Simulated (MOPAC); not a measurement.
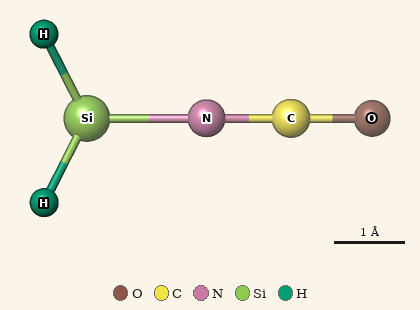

Fig. 1: The input geometry (ball-and-stick view, seen on its broad side).

CH2NOSi (charge +1): single-point calculation

CH2NOSi, charge +1, computed with PM6-D3, closed shell, dispersion D3 (MOPAC 23.2.5).

The geometry was optimised with PM6-D3.

### Input (input.mop)
```
DISP CHARGE=1 1SCF PM6-D3 THREADS=1 AUX(PRECISION=6)
energy of CH2NOSi

O      1.140387 +1    -2.027351 +1     1.654876 +1
C      0.662255 +1    -1.211830 +1     0.956978 +1
N      0.165052 +1    -0.365510 +1     0.231636 +1
Si    -0.664167 +1     0.659700 +1    -0.878904 +1
H      0.218934 +1     1.283225 +1    -1.884959 +1
H     -1.504940 +1     1.683739 +1    -0.226726 +1
```

Run on 1 thread of Intel Xeon (Granite Rapids), 64 GiB of memory available, shared host.

Launched with:
```bash
mopac input.mop
```

### Log
```
MOPAC v23.2.5
PM6-D3 CALCULATION RESULTS

 *  PM6-D3     - CORRECT DISPERSION USING D3 METHOD
 *
 *
 *
 *                 CHARGE ON SYSTEM = +1
 *
 *
 *
 *  1SCF       - DO 1 SCF AND THEN STOP
 *  THREADS=1  - MULTI-THREADING NOT USED
 *  AUX        - OUTPUT AUXILIARY INFORMATION
 *  DISP       - PRINT DISPERSION AND HYDROGEN BOND ENERGIES
DISP CHARGE=1 1SCF PM6-D3 THREADS=1 AUX(PRECISION=6)
 energy of CH2NOSi

   ATOM   CHEMICAL          X               Y               Z
  NUMBER   SYMBOL      (ANGSTROMS)     (ANGSTROMS)     (ANGSTROMS)

     1       O          1.14038700  *  -2.02735100  *   1.65487600  *
     2       C          0.66225500  *  -1.21183000  *   0.95697800  *
     3       N          0.16505200  *  -0.36551000  *   0.23163600  *
     4      Si         -0.66416700  *   0.65970000  *  -0.87890400  *
     5       H          0.21893400  *   1.28322500  *  -1.88495900  *
     6       H         -1.50494000  *   1.68373900  *  -0.22672600  *

          CARTESIAN COORDINATES

    NO.       ATOM           X           Y           Z

     1         O          1.1404     -2.0274      1.6549
     2         C          0.6623     -1.2118      0.9570
     3         N          0.1651     -0.3655      0.2316
     4        Si         -0.6642      0.6597     -0.8789
     5         H          0.2189      1.2832     -1.8850
     6         H         -1.5049      1.6837     -0.2267

           Empirical Formula: C H2 N O Si  =     6 atoms

      MOLECULAR POINT GROUP   :   Cs

      RHF CALCULATION, NO. OF DOUBLY OCCUPIED LEVELS = 10

 -------------------------------------------------------------------------------
 DISP CHARGE=1 1SCF PM6-D3 THREADS=1 AUX(PRECISION=6)
 energy of CH2NOSi

     1SCF WAS SPECIFIED, SO BFGS WAS NOT USED
     SCF FIELD WAS ACHIEVED

                              PM6-D3 CALCULATION

          FINAL HEAT OF FORMATION =        156.48205 KCAL/MOL =     654.72088 KJ/MOL

          TOTAL ENERGY            =     -15808.10914 KCAL/MOL = ELECTRONIC ENERGY + CORE-CORE REPULSION
          ENERGY OF ATOMS         =      15965.15701 KCAL/MOL
                              SUM =        157.04787 KCAL/MOL
          DISPERSION ENERGY       =         -0.56582 KCAL/MOL
                              SUM =        156.48205 KCAL/MOL = FINAL HEAT OF FORMATION

          TOTAL ENERGY            =       -685.50449 EV
          ELECTRONIC ENERGY       =      -1684.57138 EV
          CORE-CORE REPULSION     =        999.06688 EV
          COSMO AREA              =        113.60 SQUARE ANGSTROMS
          COSMO VOLUME            =         98.80 CUBIC ANGSTROMS

          IONIZATION POTENTIAL    =         15.630018 EV
          HOMO LUMO ENERGIES (EV) =        -15.630 -6.752
          NO. OF FILLED LEVELS    =         10
          MOLECULAR WEIGHT        =         72.1184         POINT GROUP:  Cs

          MOLECULAR DIMENSIONS (Angstroms)

            Atom       Atom       Distance
            H     5    O     1     4.93350
            H     6    H     5     2.35011
           Si     4    O     1     0.47328

          SCF CALCULATIONS        =          1

          WALL-CLOCK TIME         =      0.008 SECONDS
          COMPUTATION TIME        =      0.007 SECONDS

   ATOM   CHEMICAL          X               Y               Z
  NUMBER   SYMBOL      (ANGSTROMS)     (ANGSTROMS)     (ANGSTROMS)

     1       O          1.14038700  *  -2.02735100  *   1.65487600  *
     2       C          0.66225500  *  -1.21183000  *   0.95697800  *
     3       N          0.16505200  *  -0.36551000  *   0.23163600  *
     4      Si         -0.66416700  *   0.65970000  *  -0.87890400  *
     5       H          0.21893400  *   1.28322500  *  -1.88495900  *
     6       H         -1.50494000  *   1.68373900  *  -0.22672600  *

                             CARTESIAN COORDINATES

   1    O        1.140387000    -2.027351000     1.654876000
   2    C        0.662255000    -1.211830000     0.956978000
   3    N        0.165052000    -0.365510000     0.231636000
   4   Si       -0.664167000     0.659700000    -0.878904000
   5    H        0.218934000     1.283225000    -1.884959000
   6    H       -1.504940000     1.683739000    -0.226726000

           Empirical Formula: C H2 N O Si  =     6 atoms

      MOLECULAR POINT GROUP   :   Cs

                  EIGENVALUES
 -38.24665 -37.38779 -26.12896 -21.94572 -21.03971 -21.03268 -19.43914 -16.87946
 -16.04845 -15.63002  -6.75152  -5.34933  -4.63574  -4.62355  -4.49564  -4.44349
  -3.48026  -2.43609  -2.30113  -1.17629  -0.57120  -0.50181   0.80695

              NET ATOMIC CHARGES AND DIPOLE CONTRIBUTIONS

  ATOM NO.   TYPE          CHARGE      No. of ELECS.   s-Pop       p-Pop       d-Pop
    1          O          -0.177204        6.1772     1.85583     4.32137
    2          C           0.621946        3.3781     1.04891     2.32915
    3          N          -0.634432        5.6344     1.54821     4.08622
    4         Si           1.100973        2.8990     1.13865     1.18358     0.57680
    5          H           0.044374        0.9556     0.95563
    6          H           0.044343        0.9557     0.95566
 DIPOLE           X         Y         Z       TOTAL
 POINT-CHG.    -3.852     5.378    -5.313     8.484
 HYBRID        -0.550    -2.035    -0.080     2.110
 SUM           -4.402     3.342    -5.393     7.722

          ATOMIC ORBITAL ELECTRON POPULATIONS

     Atom    s        px        py        pz      x^2-y^2     xz        z^2       yz        xy
    1  O   1.85583   1.51104   1.37125   1.43908
    2  C   1.04891   0.77005   0.77616   0.78293
    3  N   1.54821   1.42242   1.31253   1.35127
    4 Si   1.13865   0.43095   0.30572   0.44691   0.05227   0.11303   0.09478   0.15107   0.16565
    5  H   0.95563
    6  H   0.95566

 *                    *
 * JOB ENDED NORMALLY *
 *                    *

 TOTAL JOB TIME:             0.02 SECONDS

 == MOPAC DONE ==
```

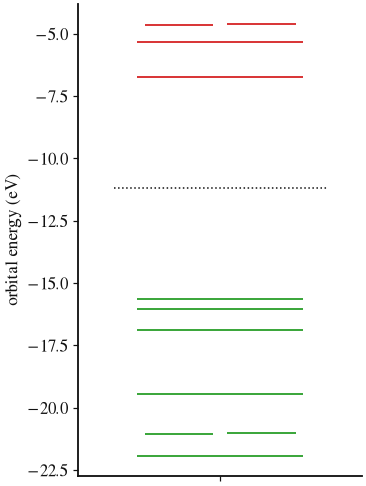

Fig. 2: Orbital energies near the frontier; the dotted line parts filled from empty levels, and levels within 0.02 eV of each other stand side by side. Highest filled −15.63 eV, lowest empty −6.75 eV, 8.88 eV apart.

### Key numbers

- outcome: converged
- total energy: −25.191825 hartree
- dispersion energy: −0.000902 hartree
- heat of formation: 156.48 kcal/mol
- basis functions: 23
- HOMO: −15.63 eV
- LUMO: −6.75 eV
- peak memory: 0.07 GiB

MOPAC's energies along a path are heats of formation.
